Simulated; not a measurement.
**Dielectric response of LiF (001) films**

Wanted: ε of rocksalt LiF (001) by finite fields on slabs, and the band edges against the vacuum where run.

Main program and level: unnamed code; plane-wave DFT, PBEsol, built-in PAW (set soft_1); PAW set soft_1, in the first sound run; inputs show where later runs differ.

## (1) The starting structure

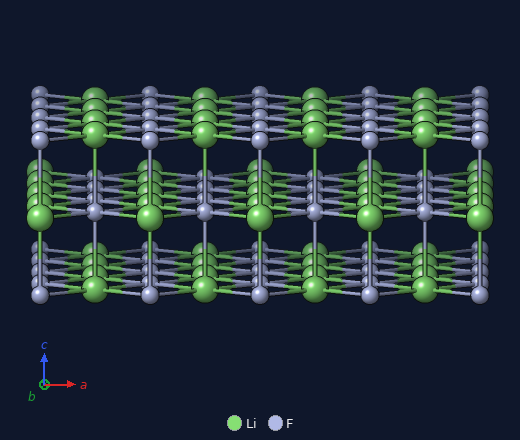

Start, viewed nearly edge on; lithium green, fluorine light blue. 4×4×1 cells are drawn. Some periodic images of atoms are drawn too.

The cell holds 6 atoms: 3 Li and 3 F. Cell: a = 2.850 Å, b = 2.850 Å, c = 22.030 Å, α = 90.0°, β = 90.0°, γ = 90.0°. It derives from LiF (rocksalt LiF). Vacuum lies along c.

Coordinates:

```cif
data_structure
_symmetry_space_group_name_H-M 'P 1'
_symmetry_Int_Tables_number 1
_cell_length_a 2.8496
_cell_length_b 2.8496
_cell_length_c 22.0300
_cell_angle_alpha 90.000
_cell_angle_beta 90.000
_cell_angle_gamma 90.000
_cell_volume 178.89
loop_
_atom_site_label
_atom_site_type_symbol
_atom_site_fract_x
_atom_site_fract_y
_atom_site_fract_z
_atom_site_occupancy
Li1 Li 0.50000 0.50000 0.40853 1
F2 F 0.00000 0.00000 0.40853 1
Li3 Li 0.00000 0.00000 0.50000 1
F4 F 0.50000 0.50000 0.50000 1
Li5 Li 0.50000 0.50000 0.59147 1
F6 F 0.00000 0.00000 0.59147 1
```

## (2) Relaxation, 6 atoms, units 3

The structure is relaxed first, because levels and dipoles at a surface follow the positions of the outer atoms.

input.yaml

```yaml
crystal:
  lattice:
    - [2.84964033, 0.0, 0.0]
    - [0.0, 2.84964033, 0.0]
    - [0.0, 0.0, 22.03]
  atoms:
    - { symbol: Li, position: [0.5, 0.5, 0.4085338175] }
    - { symbol: F, position: [0.0, 0.0, 0.4085338175] }
    - { symbol: Li, position: [0.0, 0.0, 0.5] }
    - { symbol: F, position: [0.5, 0.5, 0.5] }
    - { symbol: Li, position: [0.5, 0.5, 0.5914661825] }
    - { symbol: F, position: [0.0, 0.0, 0.5914661825] }
kpoints:
  mp_grid: { grid: [10, 10, 1] }
hamiltonian:
  xc: pbesol
  pseudopotentials: { kind: paw, paw: { folder: soft_1 }, xc_functional: pbe }
scf:
  occupations: { method: fixed }
  convergence: { dr2_threshold: 1.0e-09 }
efield:
  axis: 3
  dipole_correction: true
  ramp_position: 0.97
  ramp_width: 0.06
relax:
  f_tol: 0.003
  max_steps: 100
output:
  write_potential: true
  write_density: true
  volumetric_format: npy
```

Started as:

```
$ dft run input.yaml --threads 4 --pin off --max-ram 8192MiB --backend cpu --events-out ev --progress --plain --runs-dir out
```

Numbers of over 12 decimals in the logs are rounded to 6 here.

Output:

```text
Engine: dft, aarch64-unknown-linux-gnu
Pseudopotentials: kind: paw
Pseudopotential: Li, paw, valence charge 3, recommended cutoff 420 eV (normal), soft_1/Li.paw
Pseudopotential: F, paw, valence charge 7, recommended cutoff 420 eV (normal), soft_1/F.paw
Functional definition: PBEsol
  exchange = pbesol_x
  correlation = pbesol_c
Crystal: 6 atoms, lattice volume = 178.894 Å³
Basis set: ecut = 420 eV, 3509 PW (Γ), exchange–correlation on 40×40×300 points (8 copies of the dense FFT grid, shifted against one another)
Bands: 21, of which v1, the nominal top of the filled ones, is band 15 counted from 1 (14 counted from 0)
Symmetry: 8 space group operations
k-points: 21 of 100
Non-local potential: Li, projectors of the file, l = 0: 3, l = 1: 2, l = 2: 1
Non-local potential: F, projectors of the file, l = 0: 2, l = 1: 2, l = 2: 1
PAW form: soft (Blöchl's): semilocal exchange-correlation on the pseudo side does not see the compensation charge
PAW frozen core: F, regenerated for the run's functional, and the local potential with it (the file was generated under x = pbe(κ = 0.804, μ = 0.219515), c = pbe(β = 0.066725))
PAW one-centre angular grid: Li, 110 points (default); XC on 64 Gauss nodes
PAW one-centre angular grid: F, 110 points (default); XC on 64 Gauss nodes
Initial density: superposition of atomic densities (neutral atoms: chi_scale 0, normalization atom)
Initial wavefunctions: pseudopotential atomic-orbital guess
Functional: x = pbesol(κ = 0.804, μ = 0.123457), c = pbesol(β = 0.046)
SCF iter   1: F=—  HF=-3021.641135 eV  |F-HF|=—  |Δ(HF+E_count)|=         —  Δρ=5.63e-2  dr2=6.64e0  ethr=3.10e-3  p=0.000 e·Å  D=7.47e-14 V/Å  ΔV_dip=-0.00 eV  dr2_dipole=1.13e-9  V_vac-E_F(+/−)=15.41/15.41 eV  ⟨swp⟩=5.5  Hψ=2024  notcnv=0  defer=80
efield: sawtooth ramp at fractional position 0.9700 (set: `efield.ramp_position`, or a place that a band, a saddle search or an elastic batch's reference lends), width 0.0600; the density the first Hamiltonian is built on has a dipole p = 0.000 e·Å; the dipole correction subtracts the counter field D = 7.47e-14 V/Å, which shifts the + side's vacuum level by -0.00 eV against the − side's; the planar-averaged density in the ramp window peaks in size at 7.7e-7 e/Å³
preconditioner: auto → none  [insulator: Δε(μ)=10.059 eV  Ē_g=19.855 eV  n_scr=14 (ndim 8)  ℏωp=13.6 eV  f_vac=0.617  ε∞_Penn≈1.5]
SCF iter   2: F=—  HF=-3019.561060 eV  |F-HF|=—  |Δ(HF+E_count)|=    2.08e0  Δρ=3.74e-2  dr2=1.03e0  ethr=3.10e-3  p=0.000 e·Å  D=2.39e-5 V/Å  ΔV_dip=-0.00 eV  dr2_dipole=1.27e-9  V_vac-E_F(+/−)=8.62/8.62 eV  ⟨swp⟩=3.7  Hψ=1166  notcnv=0  defer=72  κ⁻¹=1.0e0(r=1)
density mixer auto → broyden: gapped, with few screened modes (density of states about μ 0.00 of a free-electron gas's, 14 screened modes)
SCF iter   3: F=—  HF=-3019.291479 eV  |F-HF|=—  |Δ(HF+E_count)|=   2.70e-1  Δρ=6.99e-3  dr2=1.06e-1  ethr=3.10e-3  p=0.000 e·Å  D=4.37e-6 V/Å  ΔV_dip=-0.00 eV  dr2_dipole=1.62e-12  V_vac-E_F(+/−)=8.59/8.59 eV  ⟨swp⟩=2.0  Hψ=705  notcnv=0  defer=65  κ⁻¹=1.8e-2(r=2)
SCF iter   4: F=—  HF=-3019.288890 eV  |F-HF|=—  |Δ(HF+E_count)|=   2.59e-3  Δρ=2.27e-3  dr2=5.49e-3  ethr=3.52e-4  p=0.000 e·Å  D=1.27e-6 V/Å  ΔV_dip=-0.00 eV  dr2_dipole=3.84e-12  V_vac-E_F(+/−)=7.40/7.40 eV  ⟨swp⟩=3.2  Hψ=846  notcnv=0  defer=79  κ⁻¹=1.7e-3(r=3)
SCF iter   5: F=—  HF=-3019.289970 eV  |F-HF|=—  |Δ(HF+E_count)|=   1.08e-3  Δρ=9.04e-4  dr2=7.88e-4  ethr=1.83e-5  p=-0.000 e·Å  D=-4.39e-7 V/Å  ΔV_dip=0.00 eV  dr2_dipole=7.26e-13  V_vac-E_F(+/−)=7.30/7.30 eV  ⟨swp⟩=2.9  Hψ=735  notcnv=0  defer=84  κ⁻¹=4.7e-4(r=4)
SCF iter   6: F=—  HF=-3019.289947 eV  |F-HF|=—  |Δ(HF+E_count)|=   2.26e-5  Δρ=2.23e-4  dr2=3.56e-5  ethr=2.63e-6  p=-0.000 e·Å  D=-1.33e-7 V/Å  ΔV_dip=0.00 eV  dr2_dipole=2.07e-14  V_vac-E_F(+/−)=7.28/7.28 eV  ⟨swp⟩=2.1  Hψ=700  notcnv=0  defer=84  κ⁻¹=5.5e-6(r=5)
SCF iter   7: F=—  HF=-3019.289983 eV  |F-HF|=—  |Δ(HF+E_count)|=   3.63e-5  Δρ=5.18e-5  dr2=4.90e-6  ethr=1.19e-7  p=0.000 e·Å  D=1.43e-8 V/Å  ΔV_dip=-0.00 eV  dr2_dipole=1.22e-15  V_vac-E_F(+/−)=7.27/7.27 eV  ⟨swp⟩=2.0  Hψ=700  notcnv=0  defer=84  κ⁻¹=9.6e-8(r=6)
SCF iter   8: F=—  HF=-3019.289980 eV  |F-HF|=—  |Δ(HF+E_count)|=   3.50e-6  Δρ=2.45e-5  dr2=1.31e-6  ethr=1.63e-8  p=0.000 e·Å  D=6.34e-9 V/Å  ΔV_dip=-0.00 eV  dr2_dipole=6.15e-17  V_vac-E_F(+/−)=7.28/7.28 eV  ⟨swp⟩=2.2  Hψ=668  notcnv=0  defer=71  κ⁻¹=1.3e-8(r=7)
SCF iter   9: F=—  HF=-3019.289981 eV  |F-HF|=—  |Δ(HF+E_count)|=   1.02e-6  Δρ=3.53e-6  dr2=3.28e-8  ethr=4.37e-9  p=-0.000 e·Å  D=-1.23e-8 V/Å  ΔV_dip=0.00 eV  dr2_dipole=2.26e-17  V_vac-E_F(+/−)=7.27/7.27 eV  ⟨swp⟩=2.0  Hψ=630  notcnv=0  defer=48  κ⁻¹=9.2e-11(r=8)
SCF iter  10: F=—  HF=-3019.289981 eV  |F-HF|=—  |Δ(HF+E_count)|=   8.46e-9  Δρ=1.30e-6  dr2=4.48e-9  ethr=1.09e-10  p=-0.000 e·Å  D=-4.89e-9 V/Å  ΔV_dip=0.00 eV  dr2_dipole=3.90e-16  V_vac-E_F(+/−)=7.27/7.27 eV  ⟨swp⟩=2.0  Hψ=625  notcnv=0  defer=48  κ⁻¹=1.7e-10(r=8)
SCF iter  11: F=-3019.289981 eV  HF=-3019.289981 eV  |F-HF|=3.18e-12  |Δ(HF+E_count)|=   1.63e-9  Δρ=6.50e-8  dr2=3.35e-12  ethr=3.33e-12  p=0.000 e·Å  D=8.19e-9 V/Å  ΔV_dip=-0.00 eV  dr2_dipole=3.55e-16  V_vac-E_F(+/−)=7.27/7.27 eV  ⟨swp⟩=7.9  Hψ=2261  notcnv=0
SCF 1 converged in 11 iterations: F = -3019.289981 eV  dr2 = 3.35e-12
  greatest PAW one-centre occupation: 1.000 electrons in one spin orbital (limit 2), on the Li atom at site 2 (counted from 0), in its partial waves of l = 0
relax step   1: F+E_penalty+E_count = -3019.28998070 eV  Δ(F+E_penalty+E_count) = +0.000e0 eV  max|allowed force component| = 3.367e-1 eV/Å  Δτ_max = 0.0000 Å  (11 SCF iters, accepted)
Initial density: handed on by an earlier stage of this run
Initial wavefunctions: those handed on with the density
iter 1 solved again at ethr=1.65e-5 eV; its pass at ethr=3.10e-3 eV (dr2=4.94e-3 eV) is discarded
SCF iter   1: F=—  HF=-3019.308571 eV  |F-HF|=—  |Δ(HF+E_count)|=         —  Δρ=6.62e-4  dr2=4.93e-3  ethr=1.65e-5  p=0.000 e·Å  D=8.19e-9 V/Å  ΔV_dip=-0.00 eV  dr2_dipole=4.24e-13  V_vac-E_F(+/−)=7.30/7.30 eV  ⟨swp⟩=2.4  Hψ=1663  notcnv=0  defer=84
efield: sawtooth ramp at fractional position 0.9700 (set: `efield.ramp_position`, or a place that a band, a saddle search or an elastic batch's reference lends), width 0.0600; the density the first Hamiltonian is built on has a dipole p = 0.000 e·Å; the dipole correction subtracts the counter field D = 8.19e-9 V/Å, which shifts the + side's vacuum level by -0.00 eV against the − side's; the planar-averaged density in the ramp window peaks in size at 1.5e-7 e/Å³
[...]
density mixer auto → broyden: gapped, with few screened modes (density of states about μ 0.00 of a free-electron gas's, 14 screened modes)
SCF iter   3: F=—  HF=-3019.311113 eV  |F-HF|=—  |Δ(HF+E_count)|=   1.66e-4  Δρ=1.01e-4  dr2=1.03e-5  ethr=5.25e-7  p=-0.000 e·Å  D=-4.55e-8 V/Å  ΔV_dip=0.00 eV  dr2_dipole=1.53e-14  V_vac-E_F(+/−)=7.66/7.66 eV  ⟨swp⟩=3.9  Hψ=743  notcnv=0  defer=84  κ⁻¹=1.8e-1(r=2)
SCF iter   4: F=—  HF=-3019.311120 eV  |F-HF|=—  |Δ(HF+E_count)|=   6.67e-6  Δρ=2.92e-5  dr2=8.90e-7  ethr=3.43e-8  p=0.000 e·Å  D=5.04e-8 V/Å  ΔV_dip=-0.00 eV  dr2_dipole=4.48e-15  V_vac-E_F(+/−)=7.66/7.66 eV  ⟨swp⟩=2.9  Hψ=716  notcnv=0  defer=84  κ⁻¹=1.5e-2(r=3)
SCF iter   5: F=—  HF=-3019.311120 eV  |F-HF|=—  |Δ(HF+E_count)|=   6.65e-7  Δρ=8.61e-6  dr2=6.18e-8  ethr=2.97e-9  p=0.000 e·Å  D=6.32e-9 V/Å  ΔV_dip=-0.00 eV  dr2_dipole=1.47e-16  V_vac-E_F(+/−)=7.66/7.66 eV  ⟨swp⟩=2.1  Hψ=627  notcnv=0  defer=79  κ⁻¹=7.5e-4(r=4)
SCF iter   6: F=—  HF=-3019.311120 eV  |F-HF|=—  |Δ(HF+E_count)|=   3.58e-8  Δρ=3.23e-6  dr2=8.67e-9  ethr=2.06e-10  p=0.000 e·Å  D=1.29e-8 V/Å  ΔV_dip=-0.00 eV  dr2_dipole=1.54e-15  V_vac-E_F(+/−)=7.66/7.66 eV  ⟨swp⟩=2.0  Hψ=647  notcnv=0  defer=80  κ⁻¹=1.5e-4(r=5)
SCF iter   7: F=-3019.311120 eV  HF=-3019.311120 eV  |F-HF|=4.59e-10  |Δ(HF+E_count)|=   3.12e-9  Δρ=1.04e-6  dr2=5.25e-10  ethr=3.33e-12  p=-0.000 e·Å  D=-1.06e-8 V/Å  ΔV_dip=0.00 eV  dr2_dipole=2.41e-16  V_vac-E_F(+/−)=7.66/7.66 eV  ⟨swp⟩=6.0  Hψ=2511  notcnv=0
SCF 3 converged in 7 iterations: F = -3019.311120 eV  dr2 = 5.25e-10
relax step   3: F+E_penalty+E_count = -3019.31112031 eV  Δ(F+E_penalty+E_count) = -4.103e-3 eV  max|allowed force component| = 3.044e-2 eV/Å  Δτ_max = 0.0262 Å  (7 SCF iters, accepted)
[...]
relax step   4: F+E_penalty+E_count = -3019.31177237 eV  Δ(F+E_penalty+E_count) = -6.521e-4 eV  max|allowed force component| = 6.681e-3 eV/Å  Δτ_max = 0.0127 Å  (7 SCF iters, accepted)
SCF iter   1: F=—  HF=-3019.311792 eV  |F-HF|=—  |Δ(HF+E_count)|=         —  Δρ=7.95e-5  dr2=2.81e-5  ethr=5.21e-7  p=0.000 e·Å  D=3.13e-8 V/Å  ΔV_dip=-0.00 eV  dr2_dipole=1.56e-15  V_vac-E_F(+/−)=7.67/7.67 eV  ⟨swp⟩=2.1  Hψ=1020  notcnv=0  defer=81
efield: sawtooth ramp at fractional position 0.9700 (set: `efield.ramp_position`, or a place that a band, a saddle search or an elastic batch's reference lends), width 0.0600; the density the first Hamiltonian is built on has a dipole p = 0.000 e·Å; the dipole correction subtracts the counter field D = 3.13e-8 V/Å, which shifts the + side's vacuum level by -0.00 eV against the − side's; the planar-averaged density in the ramp window peaks in size at 3.3e-7 e/Å³
preconditioner: auto → none  [insulator: Δε(μ)=6.956 eV  Ē_g=16.484 eV  n_scr=14 (ndim 8)  ℏωp=13.6 eV  f_vac=0.690  ε∞_Penn≈1.7]
SCF iter   2: F=—  HF=-3019.311782 eV  |F-HF|=—  |Δ(HF+E_count)|=   9.81e-6  Δρ=2.23e-5  dr2=6.82e-7  ethr=9.35e-8  p=0.000 e·Å  D=5.94e-8 V/Å  ΔV_dip=-0.00 eV  dr2_dipole=6.25e-18  V_vac-E_F(+/−)=7.66/7.66 eV  ⟨swp⟩=2.0  Hψ=771  notcnv=0  defer=59  κ⁻¹=1.0e0(r=1)
density mixer auto → broyden: gapped, with few screened modes (density of states about μ 0.00 of a free-electron gas's, 14 screened modes)
SCF iter   3: F=—  HF=-3019.311782 eV  |F-HF|=—  |Δ(HF+E_count)|=   5.31e-7  Δρ=1.26e-5  dr2=1.64e-7  ethr=2.27e-9  p=0.000 e·Å  D=6.13e-8 V/Å  ΔV_dip=-0.00 eV  dr2_dipole=1.04e-15  V_vac-E_F(+/−)=7.66/7.66 eV  ⟨swp⟩=2.0  Hψ=663  notcnv=0  defer=34  κ⁻¹=3.0e-2(r=2)
SCF iter   4: F=—  HF=-3019.311782 eV  |F-HF|=—  |Δ(HF+E_count)|=   1.54e-8  Δρ=4.92e-6  dr2=2.50e-8  ethr=5.46e-10  p=0.000 e·Å  D=7.97e-8 V/Å  ΔV_dip=-0.00 eV  dr2_dipole=8.27e-16  V_vac-E_F(+/−)=7.66/7.66 eV  ⟨swp⟩=2.0  Hψ=655  notcnv=0  defer=34  κ⁻¹=1.7e-3(r=3)
SCF iter   5: F=-3019.311782 eV  HF=-3019.311782 eV  |F-HF|=3.55e-10  |Δ(HF+E_count)|=   2.13e-8  Δρ=9.34e-7  dr2=8.09e-10  ethr=3.33e-12  p=0.000 e·Å  D=5.22e-8 V/Å  ΔV_dip=-0.00 eV  dr2_dipole=6.80e-16  V_vac-E_F(+/−)=7.66/7.66 eV  ⟨swp⟩=6.1  Hψ=2447  notcnv=0
SCF 5 converged in 5 iterations: F = -3019.311782 eV  dr2 = 8.09e-10
relax step   5: F+E_penalty+E_count = -3019.31178174 eV  Δ(F+E_penalty+E_count) = -9.368e-6 eV  max|allowed force component| = 2.486e-4 eV/Å  Δτ_max = 0.0017 Å  (5 SCF iters, accepted)
NSCF: frozen V_eff on 21 k-points
the band table was solved once a step of the walk had ended and its energy, with any forces and stress, was formed, with the checks that follow a solve (3330 applications of the Hamiltonian). They found nothing against the state; the energy, forces and stress were not computed again (output.eigenvalues in the input reference)
WARN: The output density's exchange-correlation potential varies sharply where the density is thin. Do not read a vacuum level from v_tot or v_xc, or from such a field of the output density. On a cell that repeats whose density bears no net charge and no dipole along the vacuum's axis use v_es (v_loc + v_h of the components); under efield.dipole_correction with no amplitude use v_es + v_field, which holds any externa [...]
SCF converged after 5 iterations
Stability not checked: this state was not tested for a lower state beside it, because the mixer in use, unlike msr1, does not test its closes by its own steps (another_mixer; see scf.mixing.algorithm and scf.lower_state_search)
Free energy (F): -3019.311782 eV
Harris-Foulkes:  -3019.311782 eV  (|F-HF|=3.55e-10)
Internal energy: -3019.311782 eV  (E = F + TS)
E sigma→0 (E₀):  -3019.311782 eV
Fermi energy:    -5.299068 eV
Dipole field:    D = 0.000000 V/Å  (p = 0.000000 e·Å, saw-weighted, corrected)
Work function:   Φ+ = 7.6627 eV   Φ− = 7.6626 eV
Levels:          The Fermi level and band energies are counted from a zero that moves with the ramp; work functions are not
--- Per-component energies (eV) ---
  E_band       = -536.568162
  E_kinetic    = 644.743152
  E_local      = -22113.122766  (includes V_loc(G=0)·N_el)
  E_nonlocal   = 203.987835
  E_hartree    = 10663.515627
  E_xc         = -256.736738
  E_vxc        = -331.561499  (∫ρ·V_xc dr)
  E_paw        = -662.332750  (= ΣΔE_a)
  E_vpaw       = -267.650566  (= ΣTr[D̂ρ^β])
  E_aug_tail   = 0.003035  (compensation charges beyond the density's cutoff)
  E_efield     = 0.000000  (sawtooth field / dipole correction)
  E_vefield    = 0.000000  (∫n·V_field dr)
  E_ewald      = 8500.503496
  E_core_change = 0.127328  (= ΣΔE_core)
  E_smearing   = -0.000000  (= −TS)
  E_closure    = -0.000000  (closes the sum)
  Σ components = -3019.311782   (vs F -3019.311782, Δ=0.00e0)
--- Forces (eV/Å), atoms counted from 1 ---
  atom   1  Li     0.00000000     0.00000000     0.00020166
  atom   2  F      0.00000000     0.00000000    -0.00024819
  atom   3  Li     0.00000000     0.00000000    -0.00000027
  atom   4  F      0.00000000     0.00000000     0.00000033
  atom   5  Li     0.00000000     0.00000000    -0.00020218
  atom   6  F     -0.00000000     0.00000000     0.00024857
  max |Σ_I F_I| component: 7.68e-8 eV/Å
--- Band table (eV; the first three rows and the last of 21) ---
  k-point 0: bands = [... 11 lower, -5.5880, -5.5880, -5.3828, -5.3828, 1.6434, 1.7081, 2.5711, 3.2532, ... 2 higher]
  k-point 1: bands = [... 11 lower, -5.5614, -5.5367, -5.4917, -5.3714, 1.8298, 1.8776, 2.7575, 3.4306, ... 2 higher]
  k-point 2: bands = [... 11 lower, -5.8045, -5.4994, -5.4907, -5.3441, 2.3700, 2.3779, 3.3115, 3.9568, ... 2 higher]
  k-point 20: bands = [... 11 lower, -6.5965, -6.5147, -5.7610, -5.6501, 9.1676, 9.1839, 9.1878, 9.1878, ... 2 higher]
--- Relaxed structure (5 steps of the walk, 5 accepted, 0 SCFs on fresh bases) ---
  F+E_penalty+E_count = -3019.31178174 eV   max|allowed force component| = 2.486e-4 eV/Å
  atoms:
    - { symbol: Li, position: [0.5, 0.5, 0.411502] }
    - { symbol: F, position: [0, 0.0, 0.408663] }
    - { symbol: Li, position: [0, 0.0, 0.500000] }
    - { symbol: F, position: [0.5, 0.5, 0.500000] }
    - { symbol: Li, position: [0.5, 0.5, 0.588498] }
    - { symbol: F, position: [0, 0.0, 0.591337] }
```

Run time: 7.2 s. Hardware: 4 threads of Arm Neoverse V2, shared host; peak memory 0.41 GiB.

Step by step:

| step | energy less that of the first step (eV) | largest force component (eV/Å) |
| --- | --- | --- |
| 1 | 0.0000 | 0.3367 |
| 2 | -0.0170 | 0.1430 |
| 3 | -0.0211 | 0.0304 |
| 4 | -0.0218 | 0.0067 |
| 5 | -0.0218 | 0.0002 |

The run keeps the 8 symmetry operations that it works with, so distortions that break them were not tested.

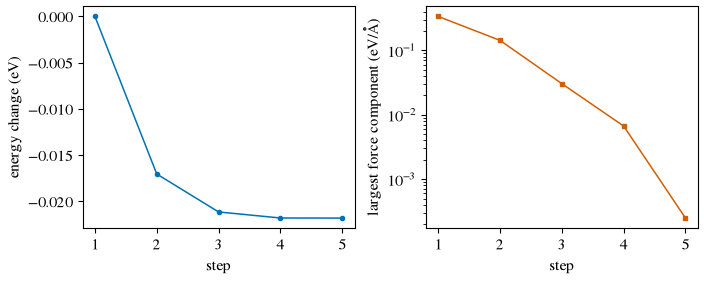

Energy and largest force along the relaxation.

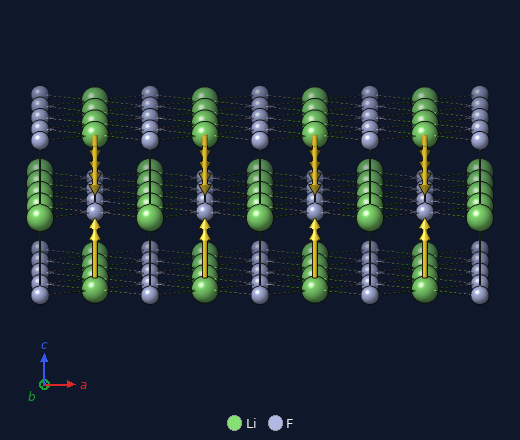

Displacements in the relaxation, exaggerated; the longest in the cell stands for 0.07 Å. 4×4×1 cells are drawn. Some periodic images of atoms are drawn too.

The atoms that moved most (Å):

| atom | dx | dy | dz | length |
| --- | --- | --- | --- | --- |
| Li1 | 0.000 | 0.000 | 0.065 | 0.065 |
| Li5 | 0.000 | 0.000 | -0.065 | 0.065 |

Final coordinates:

```xyz
6
Lattice="2.8496 0.0000 0.0000 0.0000 2.8496 0.0000 0.0000 0.0000 22.0300" Properties=species:S:1:pos:R:3
Li    1.4248    1.4248    9.0654
F     0.0000    0.0000    9.0029
Li    0.0000    0.0000   11.0150
F     1.4248    1.4248   11.0150
Li    1.4248    1.4248   12.9646
F     0.0000    0.0000   13.0271
```

This step gave:

```yaml
gap_on_the_k_mesh: 6.942 eV
dipole_along_the_normal: 8.82e-8 e·Å
ionisation_energy_upper_face: 7.663 eV
electron_affinity_upper_face: 0.7203 eV
```

Running mean over 2.015 Å of the planar mean; the ramp of the sawtooth is left out. The electron's electrostatic potential energy less the highest filled level by z:

| z (Å) | electron's electrostatic potential energy less the highest filled level (eV) |
| --- | --- |
| 3 | 7.66 |
| 4 | 7.66 |
| 5 | 7.66 |
| 6 | 7.66 |
| 7 | 7.55 |
| 8 | 4.28 |
| 9 | 0.693 |
| 10 | 0.292 |
| 11 | 0.399 |
| 12 | 0.289 |
| 13 | 0.678 |
| 14 | 4.07 |
| 15 | 7.54 |
| 16 | 7.66 |
| 17 | 7.66 |
| 18 | 7.66 |
| 19 | 7.66 |

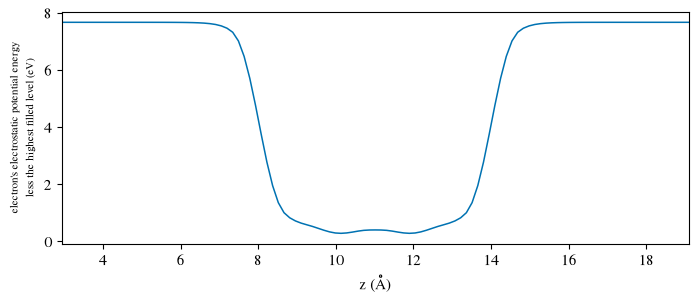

Electron's electrostatic potential energy less the highest filled level, plotted against z.

The relaxation took 5 steps and lowered the energy by 0.022 eV; the largest force on the free atoms ends at 2.5e-4 eV/Å.

The gap is 6.94 eV, with the valence edge 7.66 eV and the conduction edge 0.72 eV under the upper vacuum level.

(Part 1 of 5 ends here.)

[Logs are printed without paths, hosts, clocks, repeated set-up lines and the standing remarks that a program may print on its own settings, such as how far it seeks lower states.]

[Hosts, paths, dates, database ids (printed as entryN), source tags and the programs' standing remarks are cut or masked in the printed files.]

[Maps of the electrostatic potential energy from the program leave out the sawtooth potential of an applied field or a dipole correction, so their vacuum need not be flat; planar profiles and work functions include it.]
